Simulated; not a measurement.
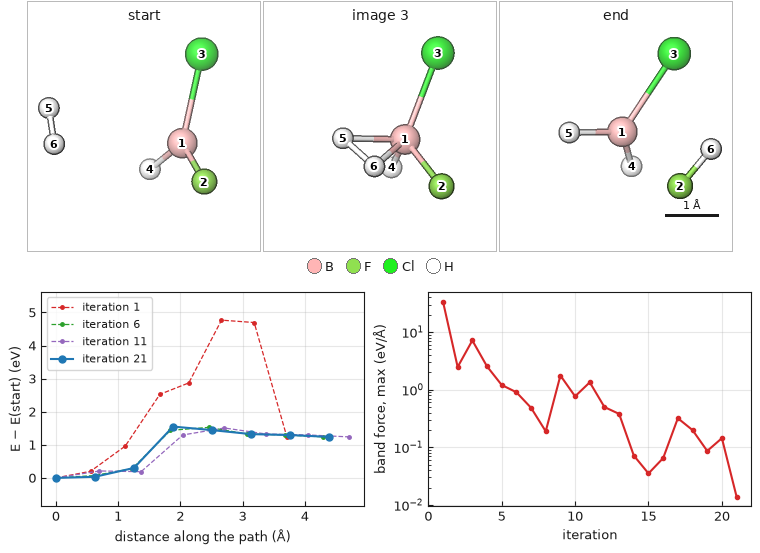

A nudged-elastic-band calculation for BH3ClF, made up at the start of BHClF and H₂. Images are numbered from 0 (start) to 7 (end). The plot follows the band through its iterations. Style: ball-and-stick. Shown at a tilt.

These are results of an electronic-structure code, RKS PBE0-D4/def2-SVP, not measurements. Set-up: 6 movable images; no climbing image; force threshold 0.03 eV/Å; iteration limit 60; starting path through a guess of the saddle point.

> Did the band converge, and can the barrier be trusted?

The run is converged, with reservations. The band converged in 21 iterations. The largest component of the band force went from 34 to 0.014 eV/Å. No image climbed, so unless symmetry puts the highest image on the saddle point, the true maximum along this path can be higher. The first iteration put the highest image at 4.77 eV. The energy climbs by 1.55 eV to image 3 and then falls by 0.31 eV, so the end point sits at +1.24 eV.

Limits of the set-up: the start holds two separate molecules, 3.0 Å apart at their closest, whose relative position is a soft coordinate.

Cost: 6.6 min on 1 thread of Intel(R) Xeon(R) Processor @ 2.50GHz (Skylake/Cascade Lake), on a shared host, peak memory 0.12 GiB.
